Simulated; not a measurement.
# Lattice dynamics of Y2N monolayer, part 2 of 3

Wanted: phonon frequencies of Y2N monolayer and what follows from them.

DFT LDA, scalar-relativistic, plane waves, PAW; PAW set soft_1.

So far. Step 2 (Bringing the structure to rest): The program solves this slab on a cell height of its own, 28.6 Å, in place of the one typed.

### 3. Tight relaxation

Phonons need a cell at rest on their own settings, so the relaxation is repeated with tight tolerances on forces and stress, using the mesh and the filling of the phonon run that follows.

File input.yaml:

```yaml
crystal:
  lattice:
    - [3.369710827, 0.0, 0.0]
    - [-1.6848554135, 2.9182551796, 0.0]
    - [0.0, 0.0, 28.6]
  atoms:
    - { symbol: "N", position: [0.0, 0.0, 0.3496503497] }
    - { symbol: "Y", position: [0.3333333333, 0.6666666667, 0.3957288703] }
    - { symbol: "Y", position: [0.6666666667, 0.3333333333, 0.303571829] }
  periodic: [true, true, false]
kpoints:
  mp_grid: { grid: [18, 18, 1] }
hamiltonian:
  xc: lda
  pseudopotentials: { kind: paw, paw: { folder: soft_1 }, xc_functional: pbe }
scf:
  occupations: { method: methfessel_paxton, width: 0.2 }
output:
  forces: true
  stress: true
  eigenvalues: true
  write_density: true
  write_potential: true
  elf: true
  volumetric_format: npy
relax:
  adjacent_minimum: "off"
  f_tol: 0.001
  max_steps: 60
  cell: { stress_2d_tol: 0.002 }
```

Started as:

```console
> dft run input.yaml --threads 4 --pin off --max-ram 16384MiB --backend cpu --events-out ev --progress --plain --runs-dir out
```

Numbers of over 12 decimals in the logs are rounded to 6 here.

The program printed:

```text
[...]
Crystal: 3 atoms, lattice volume = 281.243 Å³
Basis set: ecut = 420 eV, 5555 PW (Γ)
Bands: 18, of which v1, the nominal top of the filled ones, is band 14 counted from 1 (13 counted from 0)
Symmetry: 12 space group operations
[...]
k-points: 37 of 324
[...]
k-point 36: bands = [... 10 lower, -8.3529, -7.7494, -3.7726, -3.7726, -3.7717, -2.8047, -1.3306, -1.3306]
--- Relaxed structure (4 steps of the walk, 3 accepted, 1 SCFs on fresh bases) ---
[...]
cell:  # Å, volume = 281.1123 Å³
    - [3.368927, 0.0, 0]
    - [-1.684463, 2.917576, 0]
    - [0, 0, 28.6]
  atoms:
    - { symbol: N, position: [0, 0, 0.349650] }
    - { symbol: Y, position: [0.333333, 0.666667, 0.395768] }
    - { symbol: Y, position: [0.666667, 0.333333, 0.303533] }
[key lines of the parts left out:]
SCF converged after 6 iterations
Free energy (F): -7867.397875 eV
Fermi energy:    -4.165115 eV
P = ½ c Tr σ = -0.0015 N/m
```

Elapsed: 23 s, on 4 threads of Arm Neoverse V1, shared host; peak memory 0.61 GiB.

Little changed from the start: no atom moved by 0.005 Å and no cell edge by 0.1 %.

Numbers from this step:

```yaml
area_per_atom: 3.276 Å²
```

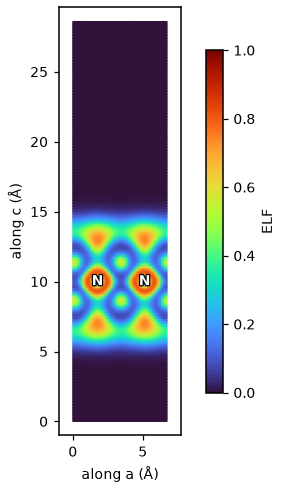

ELF in the ac plane at fractional y = 0.000, with atoms of N within 0.2 Å of it. It is the smooth field of the valence electrons, not physical close to the nuclei. The map starts off the cell's origin, so that atoms lie inside it.

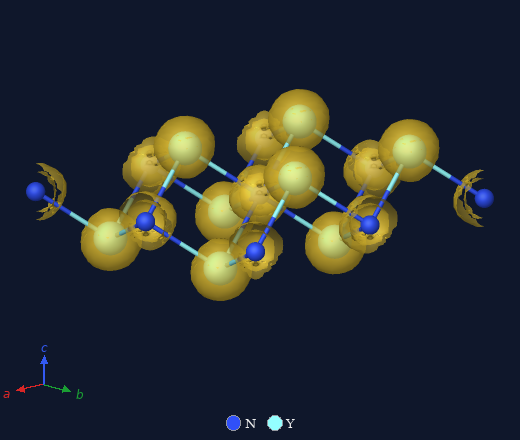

Surface of ELF = 0.78. 2×2×1 cells are drawn.

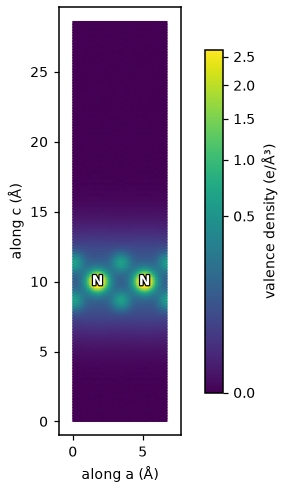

Valence density in the ac plane at fractional y = 0.000, with atoms of N within 0.2 Å of it. It is the smooth field of the valence electrons, not physical close to the nuclei. The map starts off the cell's origin, so that atoms lie inside it. The colour scale is stretched toward low values.

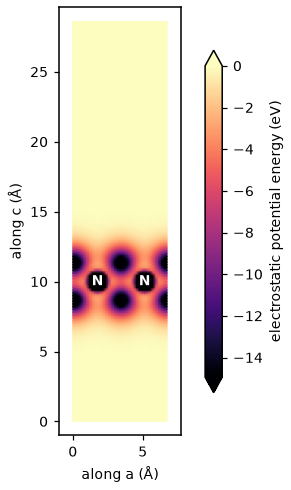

Electrostatic potential energy in the ac plane at fractional y = 0.000, with atoms of N within 0.2 Å of it. With pseudopotentials it is smooth inside the atoms' cores, unlike the true potential. The map starts off the cell's origin, so that atoms lie inside it.

The largest force component left is 0.14 meV/Å, within the tolerances set.

### 4. Linear response at the zone centre

The zone centre comes first: it holds the modes that light can see, as far as symmetry allows. No field response is asked, since the mesh shows no gap.

input.yaml, the sections that differ from step 3:

```yaml
crystal:
  lattice:
    - [3.3689268985, 0.0, 0.0]
    - [-1.6844634492, 2.9175762776, 0.0]
    - [0.0, 0.0, 28.6]
  atoms:
    - { symbol: "N", position: [0.0, 0.0, 0.3496503497] }
    - { symbol: "Y", position: [0.3333333333, 0.6666666667, 0.3957678431] }
    - { symbol: "Y", position: [0.6666666667, 0.3333333333, 0.3035328562] }
  periodic: [true, true, false]
output:
  eigenvalues: true
phonons:
  method: dfpt
# kpoints, hamiltonian, scf: as in step 3
# relax: removed
```

The program printed:

```text
Warning: crystal.symmetry: narrowed to the stabiliser of the run's FFT grids — unitary ops 12 → 6. A phonons.method: dfpt run fills in the rows of the dynamical matrix that it does not solve by its symmetry operations, which is exact only for operations that map its FFT grids onto themselves: filled in by any other, the frequencies could depend on the order in which like atoms are typed, or, by more than the grids' own error, on where the crystal sits among the grids' points. Excluded: 6 operations. The run can therefore solve more perturbations, solve them on more k-points, or both, and cost more. [rest of the remark cut]
[...]
Crystal: 3 atoms, lattice volume = 281.112 Å³
Basis set: ecut = 420 eV, 5555 PW (Γ), exchange–correlation on 48×48×384 points (8 copies of the dense FFT grid, shifted against one another)
Bands: 18, of which v1, the nominal top of the filled ones, is band 14 counted from 1 (13 counted from 0)
Symmetry: 12 space group operations
k-points: 91 of 324 (irreducible under 2 space group operations, time reversal used)
[...]
SCF iter   1: F=—  HF=-7872.749908 eV  |F-HF|=—  |Δ(HF+E_count)|=         —  Δρ=5.45e-2  dr2=2.56e1  ethr=3.10e-3  ⟨swp⟩=10.3  Hψ=12796  notcnv=0
[...]
SCF iter  13: F=-7867.397866 eV  HF=-7867.397866 eV  |F-HF|=9.09e-12  |Δ(HF+E_count)|=  4.09e-10  S|Δr|=    0.00e0  Δρ=9.00e-9  dr2=2.32e-13  ethr=1.00e-12  ⟨swp⟩=15.2  Hψ=14819  notcnv=0
SCF 1 converged in 13 iterations: F = -7867.397866 eV  dr2 = 2.32e-13
[...]
DFPT response loops at Γ: preconditioner auto → none (partly filled bands, converged f_vac=0.707); β = 0.50; Broyden in place of MSR1
SCF converged after 13 iterations
[...]
Free energy (F): -7867.397866 eV
[...]
Internal energy: -7867.397058 eV  (E = F + TS)
E sigma→0 (E₀):  -7867.397664 eV
Entropy (-TS):   -0.000808 eV (-0.269 meV/atom)
Fermi energy:    -4.165145 eV
[...]
--- Band table (eV; the first three rows and the last of 91) ---
  k-point 0: bands = [... 10 lower, -7.7981, -7.7981, -5.8638, -4.7494, -3.3881, -2.4220, -2.4220, -1.9042]
  k-point 1: bands = [... 10 lower, -7.8912, -7.7881, -5.7417, -4.7523, -3.3384, -2.7828, -2.3536, -1.7111]
  k-point 2: bands = [... 10 lower, -8.0984, -7.7619, -5.4568, -4.7518, -3.3643, -3.1495, -2.1561, -1.6955]
  k-point 90: bands = [... 10 lower, -8.1155, -7.8691, -4.3763, -3.9465, -3.6363, -3.1697, -1.3543, -1.1741]
--- Phonons (Γ-DFPT): 6 representative perturbations + reference, on 91 of 324 k-points (Σ response iterations 30) ---
  ASR residual: 1.211e-5 → 0.000e0 eV/Å²; symmetrization residual: 4.086e-6 eV/Å²
  The last average, over the group as it would stand without the narrowing to the FFT grids, took up to 1.254e-6 eV/Å² of the zone centre's force constants
  ASR residual per site (eV/Å²): 3.69e-6 1.21e-5 9.89e-6
  Γ frequencies (cm⁻¹): 0.00 0.00 0.00 137.27 137.27 201.95 334.37 427.83 427.83
  non-analytic LO–TO correction: not included (Born effective charges unavailable; polar crystals: no LO–TO splitting at Γ)
```

Wall time 1.8 min (4 threads); peak memory 1.7 GiB.

Reading the cycles: dr2 is the Hartree energy of the density residual (eV), the measure of convergence; HF is the Harris–Foulkes estimate of the energy, which meets the free energy F at convergence.

Numbers from this step:

| Property | Result |
| --- | --- |
| sum-rule residual before enforcement | 1.21e-5 eV/Å² |
| point group | -3m |
| highest optical mode at the zone centre (no LO-TO term) | 427.8 cm⁻¹ |
| lowest optical zone-centre mode | 137.3 cm⁻¹ |

Patterns of degenerate modes are one choice out of their space. Modes at Γ, with each element's share of the kinetic energy:

```tsv
mode	frequency (cm⁻¹)	symmetry	N %	Y %
1	0.0	acoustic	7	93
2	0.0	acoustic	7	93
3	0.0	acoustic	7	93
4	137.3	Eg	0	100
5	137.3	Eg	0	100
6	201.9	A1g	0	100
7	334.4	A2u	93	7
8	427.8	Eu	93	7
9	427.8	Eu	93	7
```

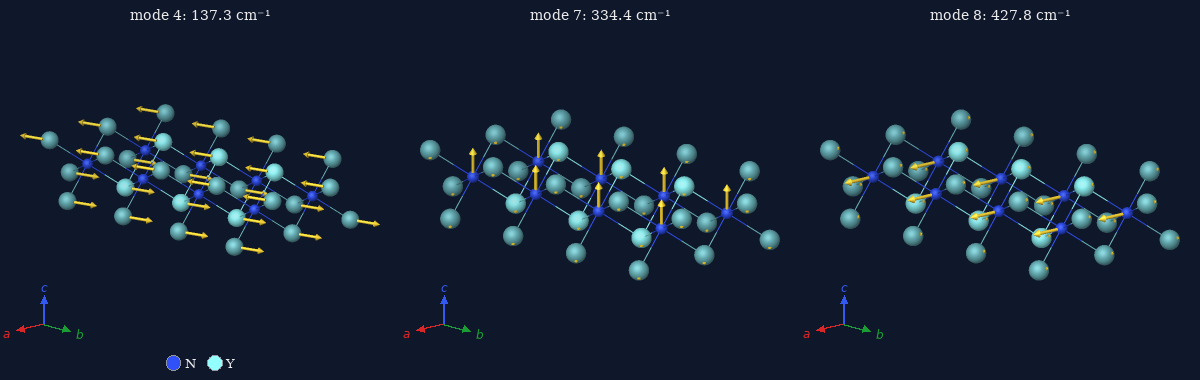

Displacement patterns of modes 4, 7 and 8 at Γ; arrows are exaggerated. 1×3×1 cells are drawn. Some periodic images of atoms are drawn too.

Before it was imposed, the acoustic sum rule was missed by 1.2e-5 eV/Å². Small misses are needed for a sound result but don't prove that mesh and cutoff are converged. The lowest optical mode is real, 137 cm⁻¹.

### 5. Response at finite wavevector

Stability and thermal properties need the whole zone. Linear response on a 6×6×1 q mesh gives force constants as far as a supercell of that size would.

Changes to input.yaml since step 4:

```diff
@@ -21 +21,10 @@
   method: dfpt
+  qmesh: [6, 6, 1]
+  temperatures: { t_max: 1000, t_step: 50 }
+  qpath:
+    path:
+      - [0.0, 0.0, 0.0]
+      - [0.5, 0.0, 0.0]
+      - [0.33333333, 0.33333333, 0.0]
+      - [0.0, 0.0, 0.0]
+    npoints: 10
```

The program printed:

```text
[...]
Crystal: 3 atoms, lattice volume = 281.112 Å³
Basis set: ecut = 420 eV, 5555 PW (Γ), exchange–correlation on 48×48×384 points (8 copies of the dense FFT grid, shifted against one another)
Bands: 18, of which v1, the nominal top of the filled ones, is band 14 counted from 1 (13 counted from 0)
Symmetry: 12 space group operations
k-points: 37 of 324 (irreducible under 6 space group operations, time reversal used)
[...]
SCF iter   1: F=—  HF=-7872.749940 eV  |F-HF|=—  |Δ(HF+E_count)|=         —  Δρ=5.45e-2  dr2=2.56e1  ethr=3.10e-3  ⟨swp⟩=10.3  Hψ=5208  notcnv=0
[...]
SCF iter  12: F=-7867.397866 eV  HF=-7867.397866 eV  |F-HF|=9.09e-13  |Δ(HF+E_count)|=  5.90e-10  S|Δr|=    0.00e0  Δρ=3.17e-8  dr2=2.69e-12  ethr=1.00e-12  ⟨swp⟩=16.8  Hψ=6577  notcnv=0
SCF 1 converged in 12 iterations: F = -7867.397866 eV  dr2 = 2.69e-12
[...]
phonons: the bands overlap, so this run is a metal and interpolates without the dipole-dipole term. If the crystal is really an insulator or semiconductor, its LO-TO splitting is missing
NSCF: frozen V_eff on 37 k-points
WARN: eigensolver did not converge in 4 slots of this pass, the one above among them; of largest residual over every band (k=18): 1 band(s) unlocked (lowest unlocked band 17, counted from 0; max residual 8.31e-4 eV among the unlocked bands, 8.31e-4 eV over every band); of lowest unlocked band (k=13): band 17
[...]
DFPT response loops at q = (0, 0, 0) (fractional): preconditioner auto → none (partly filled bands, converged f_vac=0.707); β = 0.50; Broyden in place of MSR1
[...]
SCF converged after 12 iterations
[...]
Free energy (F): -7867.397866 eV
[...]
Internal energy: -7867.397058 eV  (E = F + TS)
E sigma→0 (E₀):  -7867.397664 eV
Entropy (-TS):   -0.000808 eV (-0.269 meV/atom)
Fermi energy:    -4.165143 eV
[...]
--- Band table (eV; the first three rows and the last of 37) ---
  k-point 0: bands = [... 10 lower, -7.7981, -7.7981, -5.8638, -4.7494, -3.3881, -2.4220, -2.4220, -1.9042]
  k-point 1: bands = [... 10 lower, -7.8912, -7.7881, -5.7417, -4.7523, -3.3384, -2.7828, -2.3536, -1.7111]
  k-point 2: bands = [... 10 lower, -8.0984, -7.7619, -5.4568, -4.7518, -3.3643, -3.1495, -2.1561, -1.6955]
  k-point 36: bands = [... 10 lower, -8.3529, -7.7495, -3.7726, -3.7726, -3.7717, -2.8047, -1.3306, -1.3306]
--- Phonons (Γ-DFPT): 6 representative perturbations + reference (Σ response iterations 28) ---
  ASR residual: 7.664e-5 → 0.000e0 eV/Å²; symmetrization residual: 3.894e-6 eV/Å²
[...]
ASR residual per site (eV/Å²): 7.66e-5 9.24e-6 8.43e-6
  Γ frequencies (cm⁻¹): 0.00 0.00 0.00 137.27 137.27 201.95 334.37 427.83 427.83
--- Phonons (arbitrary-q DFPT): 7 irreducible q on the 6×6×1 mesh ---
  q = [0.0000, 0.0000, 0.0000] (star 1, of the zone-centre solve; hermiticity 8.91e-7, symmetrization 6.23e-11, taken by the last average 1.34e-7): -0.00 0.00 0.00 137.27 137.27 201.95 334.37 427.83 427.83
  q = [0.0000, 0.1667, 0.0000] (star 6, 9 solved perturbations on 171 of 324 k-point pairs; hermiticity 3.86e-7, symmetrization 1.72e-10, taken by the last average 5.96e-8): 35.81 64.77 101.76 140.85 153.05 203.76 340.45 424.35 430.06
[...]
q = [0.1667, 0.1667, 0.0000] (star 6, 6 solved perturbations in 1485 linear systems a pass and spin channel, the states on 324 of 324 k-point pairs; hermiticity 5.42e-7, symmetrization 1.93e-10, taken by the last average 9.78e-8): 81.40 104.56 138.01 156.72 176.04 203.20 377.30 425.47 438.63
[...]
sum rule: each row above includes the acoustic sum rule's correction from the zone centre's row sums; it moved no ω² by more than (1.22 cm⁻¹)²
  mesh force constants: q→R imaginary residual 1.61e-18; ASR residual 7.664e-5 → 0.000e0 eV/Å²; symmetrization residual 3.553e-15 eV/Å²
  interpolated dispersion: 31 rows × 9 modes
  density of states and harmonic sums: on the 24×24×1 q-mesh, interpolated from the force constants of a 6×6×1 supercell (no non-analytic term)
  largest difference from the sums on the solved wave vectors: F 2.66e-2 eV, S 3.33e-5 and C_V 6.73e-6 eV/K
  zero-point energy: 0.131661 eV/cell   skipped modes (ω ≤ 0): 3   left out of the sums: 5.79e-4 of the cell's modes: C_V's classical limit lies that fraction below 3 k_B per atom; for a crystal, a wire or a layer, F and S can be off by more, and a phonons.interpolated_qmesh denser along its periods is the remedy for the sampling
```

Wall time 26 min (4 threads); peak memory 3.5 GiB.

This step gave:

* sum-rule residual before enforcement: 7.66e-5 eV/Å²
* lowest frequency on the path: 0 cm⁻¹
* highest frequency on the path or at a solved wavevector: 448.6 cm⁻¹
* mean frequency: 236.1 cm⁻¹
* lowest mode on the q mesh (acoustic modes at Γ apart): 35.81 cm⁻¹
* zero-point energy per atom: 43.89 meV
* heat capacity at 300 K: 21.93 J/(mol atoms K)
* vibrational entropy at 300 K: 27.90 J/(mol atoms K)
* edges of the widest gap between branches, on path and mesh: 219.3, 333.3 cm⁻¹

Frequencies (cm⁻¹) solved at each irreducible wavevector; negative means imaginary. Frequencies by wavevector, by row:

```tsv
q in reciprocal lattice units	star	mode 1	mode 2	mode 3	mode 4	mode 5	mode 6	mode 7	mode 8	mode 9
0 0 0	1	0	0	0	137.3	137.3	201.9	334.4	427.8	427.8
0 0.1667 0	6	35.8	64.8	101.8	140.8	153.1	203.8	340.4	424.4	430.1
0 0.3333 0	6	99.8	110.9	146.5	147.7	187.4	207	379	431.2	432.4
0 -0.5 0	3	118.6	134	135.5	146.3	178.8	211.4	385.7	430.8	443.6
0.1667 0.1667 0	6	81.4	104.6	138	156.7	176	203.2	377.3	425.5	438.6
0.1667 0.3333 0	12	127.1	133.5	141.9	163.5	186.7	209.9	391	433.7	444.9
0.3333 0.3333 0	2	137.3	137.3	164.9	176.7	176.7	219.3	394.6	443	443
```

(Continued in part 3 of 3.)

[Logs are printed without paths, hosts, clocks, repeated set-up lines and the standing remarks that a program may print on its own settings, such as how far it seeks lower states.]

[Hosts, paths, dates, database ids (printed as entryN), source tags and the programs' standing remarks are cut or masked in the printed files.]
